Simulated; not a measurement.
## Single-point calculation, with input and output: ScHg

- system: ScHg (Pm-3m, 2 atoms in the cell)
- method: DFT, PBEsol, plane waves, PAW, no spin polarisation

The structure was built on a prototype by a generator; it need not be a known phase.

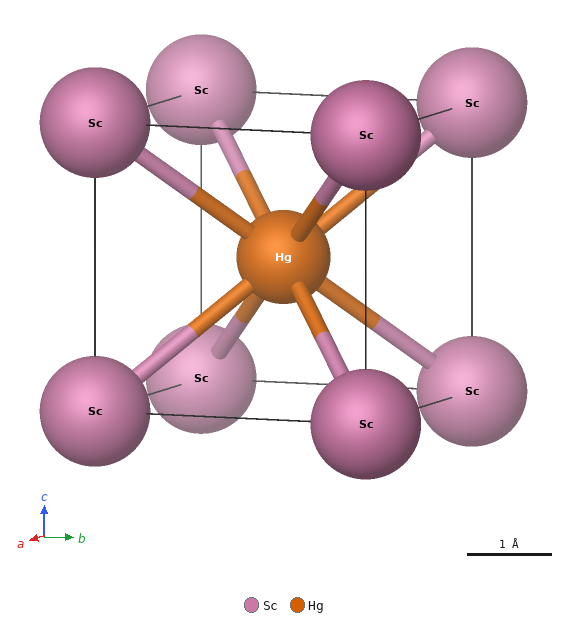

*The input geometry (ball-and-stick view of the cell of the calculation, seen slightly off an axis). An atom can appear more than once, as a periodic image.*

Near neighbours in the periodic cell (some may lie outside the picture): Sc has 8 Hg at 3.01 Å; Hg has 8 Sc at 3.01 Å.

## The input
```yaml
crystal:
  lattice:
    - [3.4800002202, 0.0, 0.0]
    - [0.0, 3.4800002202, 0.0]
    - [0.0, 0.0, 3.4800002202]
  atoms:
    - { symbol: Sc, position: [0.0, 0.0, 0.0] }
    - { symbol: Hg, position: [0.5, 0.5, 0.5] }
basis:
  ecutwfc: 500
  ecutrho_ratio: 4
kpoints:
  mp_grid: { grid: [3, 3, 3] }
hamiltonian:
  xc: pbesol
scf:
  occupations: { method: gaussian, width: 0.05 }
  convergence: { dr2_threshold: 1.0e-09 }
output:
  forces: true
  stress: true
  write_density: true
  write_potential: true
  elf: true
  volumetric_format: npy
```

Launched with:
```bash
dft run input.yaml --threads 4 --pin off --max-ram 9216MiB --backend cpu --events-out ev --progress --plain --runs-dir out
```

## Output
```
Warning: output.stress: scf.convergence.dr2_threshold = 1e-9 eV is looser than the 2e-10 eV advised for a printed stress (1e-10 eV for each atom of the cell: 2). What an SCF threshold leaves in a stress goes as its square root, and in the free energy as the threshold itself, and one threshold admits the most on a small cell: of the crystals measured, under no hybrid functional and no lock of the moments, on runs that ended without the residual-converged pass, on stresses that held no estimate of that error, the worst erred by over 100 MPa in a component at 1e-7 eV an atom and by under 5 at 1e-10. Set scf.convergence.dr2_threshold to 2e-10 eV or tighter. The threshold is an SCF's pass mark: one that does not reach it within its budget of iterations ends unconverged, or closes short of it on a stop that the run arms, and scf.convergence.dr2_threshold's page says what that costs each kind of run
Engine: dft, aarch64-unknown-linux-gnu
Pseudopotentials: kind: paw
Pseudopotential: Sc, paw, valence charge 11, recommended cutoff 420 eV (normal), Sc.paw
Pseudopotential: Hg, paw, valence charge 20, recommended cutoff 420 eV (normal), Hg.paw
Functional definition: PBEsol
  exchange = pbesol_x
  correlation = pbesol_c
Crystal: 2 atoms, lattice volume = 42.144 Å³
Basis set: ecut = 500 eV, 1045 PW (Γ), exchange–correlation on 54×54×54 points (8 copies of the dense FFT grid, shifted against one another)
Bands: 20, of which v1, the nominal top of the filled ones, is band 16 counted from 1 (15 counted from 0)
Symmetry: 48 space group operations
Space group: Pm-3m (ITA 221), of the structure as read, at distance tolerance 3.5e-5 Å
k-points: 4 of 27
Non-local potential: Sc, projectors of the file, l = 0: 3, l = 1: 2, l = 2: 3, l = 3: 1
Non-local potential: Hg, projectors of the file, l = 0: 3, l = 1: 2, l = 2: 2, l = 3: 1
PAW form: soft (Blöchl's): semilocal exchange-correlation on the pseudo side does not see the compensation charge
PAW frozen core: Sc, regenerated for the run's functional, and the local potential with it (the file was generated under x = pbe(κ = 0.804, μ = 0.2195149727645171), c = pbe(β = 0.06672455060314922))
PAW frozen core: Hg, regenerated for the run's functional, and the local potential with it (the file was generated under x = pbe(κ = 0.804, μ = 0.2195149727645171), c = pbe(β = 0.06672455060314922))
PAW one-centre angular grid: Sc, 590 points (default); XC on 64 Gauss nodes
PAW one-centre angular grid: Hg, 590 points (default); XC on 64 Gauss nodes
Initial density: superposition of atomic densities (neutral atoms: chi_scale 0, normalization atom), corrected by the library's trained network
Initial wavefunctions: pseudopotential atomic-orbital guess
Functional: x = pbesol(κ = 0.804, μ = 0.12345679012345678), c = pbesol(β = 0.046)
SCF iter   1: F=—  HF=-15780.261213 eV  |F-HF|=—  |Δ(HF+E_count)|=         —  Δρ=3.23e-3  dr2=2.56e-3  ethr=1.77e-3  ⟨swp⟩=4.0  Hψ=304  notcnv=0
preconditioner: auto → Resta (q_TF=auto, 2.592 Å⁻¹)  ε∞=9.3  [insulator: Δε(μ)=0.612 eV  Ē_g=7.707 eV  σ=0.050 eV  W_gap=0.54  n_scr=18 (ndim 8)  ℏωp=22.2 eV  f_vac=0.000  D(μ)=9.98/eV (n_scr^D=202)  ε∞_Penn≈9.3]
SCF iter   2: F=—  HF=-15780.261766 eV  |F-HF|=—  |Δ(HF+E_count)|=   5.53e-4  Δρ=1.74e-3  dr2=7.72e-4  ethr=8.26e-6  ⟨swp⟩=3.0  Hψ=170  notcnv=0  defer=1
SCF iter   3: F=—  HF=-15780.261793 eV  |F-HF|=—  |Δ(HF+E_count)|=   2.78e-5  Δρ=4.19e-4  dr2=5.81e-5  ethr=2.49e-6  ⟨swp⟩=1.2  Hψ=79  notcnv=0  defer=1
SCF iter   4: F=—  HF=-15780.261813 eV  |F-HF|=—  |Δ(HF+E_count)|=   1.98e-5  Δρ=7.07e-5  dr2=1.34e-6  ethr=1.87e-7  ⟨swp⟩=2.0  Hψ=84  notcnv=0  defer=1
SCF iter   5: F=—  HF=-15780.261802 eV  |F-HF|=—  |Δ(HF+E_count)|=   1.11e-5  Δρ=2.40e-5  dr2=2.23e-7  ethr=4.33e-9  ⟨swp⟩=2.0  Hψ=123  notcnv=0  defer=1
SCF iter   6: F=—  HF=-15780.261802 eV  |F-HF|=—  |Δ(HF+E_count)|=   3.20e-8  Δρ=4.42e-6  dr2=3.53e-9  ethr=7.18e-10  ⟨swp⟩=2.8  Hψ=137  notcnv=0  defer=1
SCF iter   7: F=-15780.261802 eV  HF=-15780.261802 eV  |F-HF|=3.09e-11  |Δ(HF+E_count)|=   1.96e-9  Δρ=5.11e-7  dr2=6.74e-11  ethr=3.23e-12  ⟨swp⟩=7.5  Hψ=391  notcnv=0
SCF 1 converged in 7 iterations: F = -15780.261802 eV  dr2 = 6.74e-11
  greatest PAW one-centre occupation: 1.000 electrons in one spin orbital (limit 2), on the Hg atom at site 1 (counted from 0), in its partial waves of l = 0
SCF converged after 7 iterations
Free energy (F): -15780.261802 eV
Harris-Foulkes:  -15780.261802 eV  (|F-HF|=3.09e-11)
Internal energy: -15780.249333 eV  (E = F + TS)
E sigma→0 (E₀):  -15780.255567 eV
Entropy (-TS):   -0.012469 eV (-6.235 meV/atom)
Fermi energy:    13.972564 eV
--- Per-component energies (eV) ---
  E_band       = -525.020203
  E_kinetic    = 866.007950
  E_local      = -3322.033815  (includes V_loc(G=0)·N_el)
  E_nonlocal   = 156.606048
  E_hartree    = 1362.007098
  E_xc         = -324.332707
  E_vxc        = -392.993119  (∫ρ·V_xc dr)
  E_paw        = -10730.606166  (= ΣΔE_a)
  E_vpaw       = -556.621581  (= ΣTr[D̂ρ^β])
  E_aug_tail   = 0.000342  (compensation charges beyond the density's cutoff)
  E_ewald      = -3788.355760
  E_core_change = 0.457676  (= ΣΔE_core)
  E_smearing   = -0.012469  (= −TS)
  E_closure    = -0.000000  (closes the sum)
  Σ components = -15780.261802   (vs F -15780.261802, Δ=0.00e0)
--- Forces (eV/Å), atoms counted from 1 ---
  atom   1  Sc    -0.00000000    -0.00000000    -0.00000000
  atom   2  Hg     0.00000000    -0.00000000     0.00000000
  max |Σ_I F_I| component: 4.46e-29 eV/Å
--- Stress (GPa, compression-positive) ---
       -0.497725       0.000000      -0.000000
        0.000000      -0.497725       0.000000
        0.000000       0.000000      -0.497725
  P = ⅓ Tr σ = -0.4977 GPa (-4.977 kbar)
--- Band table (eV) ---
  k-point 0: bands = ["-101.0590", "-49.4116", "-49.4116", "-49.4116", "-35.2976", "-13.9627", "-13.9627", "-13.9627", "5.8429", "6.4781", "6.4781", "7.3327", "7.3327", "7.3327", "14.8569", "14.8569", "17.0280", "17.0280", "17.0280", "19.3684"]
  k-point 1: bands = ["-101.0590", "-49.4163", "-49.4113", "-49.4113", "-35.2901", "-14.0594", "-13.9565", "-13.9565", "6.6233", "6.6244", "7.1649", "7.1649", "7.3944", "7.8151", "12.6640", "14.5854", "15.5926", "15.5926", "16.8537", "17.4205"]
  k-point 2: bands = ["-101.0589", "-49.4160", "-49.4159", "-49.4109", "-35.2834", "-14.0480", "-14.0429", "-13.9477", "6.6321", "6.6971", "7.0772", "7.1425", "7.4122", "8.9615", "13.4008", "13.9689", "15.2948", "16.1140", "16.6865", "17.7613"]
  k-point 3: bands = ["-101.0588", "-49.4156", "-49.4156", "-49.4156", "-35.2766", "-14.0368", "-14.0359", "-14.0359", "6.7346", "6.8588", "6.8588", "7.4425", "7.4425", "9.7653", "13.6297", "13.6297", "16.2506", "16.4073", "16.4073", "17.5736"]
```

## File rho_z.tsv
```
# z_ang	rho[e/angstrom^3]
# format = dft-planar-average/11
# lattice	3.480000220	0.000000000	0.000000000
# lattice	0.000000000	3.480000220	0.000000000
# lattice	0.000000000	0.000000000	3.480000220
# sites	2
# site	21	0.000000000	0.000000000	0.000000000
# site	80	1.740000110	1.740000110	1.740000110
0.000000	8.097967e-1
0.128889	7.822035e-1
0.257778	6.996483e-1
0.386667	5.741020e-1
0.515556	4.388420e-1
0.644444	3.367769e-1
0.773333	2.947312e-1
0.902222	3.259508e-1
1.031111	4.409473e-1
1.160000	6.356923e-1
1.288889	8.893729e-1
1.417778	1.163133e0
1.546667	1.401467e0
1.675556	1.542427e0
1.804445	1.542427e0
1.933333	1.401467e0
2.062222	1.163133e0
2.191111	8.893729e-1
2.320000	6.356923e-1
2.448889	4.409473e-1
2.577778	3.259508e-1
2.706667	2.947312e-1
2.835556	3.367769e-1
2.964445	4.388420e-1
3.093334	5.741020e-1
3.222222	6.996483e-1
3.351111	7.822035e-1
```

## Summary

- outcome: converged
- space group (tolerance 0.01 Å): Pm-3m (221)
- electrons treated: 31
- free energy: −15780.2618 eV
- Fermi energy: 13.973 eV
- pressure: −0.50 GPa
- largest force (length of the vector): under 0.001 eV/Å
- hardware: 4 threads of Arm Neoverse V1, 24 GiB of memory available, shared host
- peak memory: 0.3 GiB

## Remarks

Settings chosen away from the usual ones: scf.convergence.dr2_threshold = 1e-09, kpoints.mp_grid.grid = [3, 3, 3], hamiltonian.xc = "pbesol". These settings are looser than, or depart from, a standard set-up, so the numbers are not reference values for this system. The program warns: the SCF threshold is looser than advised for the printed stress. Spin–orbit coupling is left out, which matters for Hg.

Cost: the run behind this (2 atoms in its input) took 0.46 s of wall time on 4 threads of Arm Neoverse V1. The machine was shared with other jobs. The program was a development build.
